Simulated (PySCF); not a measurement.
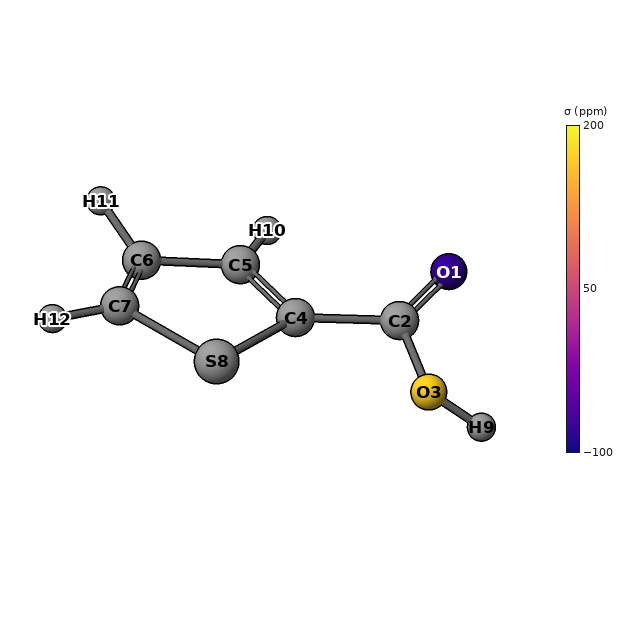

Atoms are coloured by their isotropic NMR shieldings (O only, the others grey). Geometry: a frame of a GFN2-xTB molecular-dynamics simulation, not a minimum. Properties computed with GIAO PBE0/pcSseg-1 NMR shielding, non-relativistic, gas phase (PySCF 2.14.0).

List the isotropic NMR shieldings of the O atoms.

| atom | σ (ppm) |
| --- | --- |
| O1 | −77.2 |
| O3 | 171.3 |

Timing: the PBE0/pcSseg-1 NMR shielding run behind this (12 atoms in its input) took 56 s of wall time on one thread (processor not recorded).
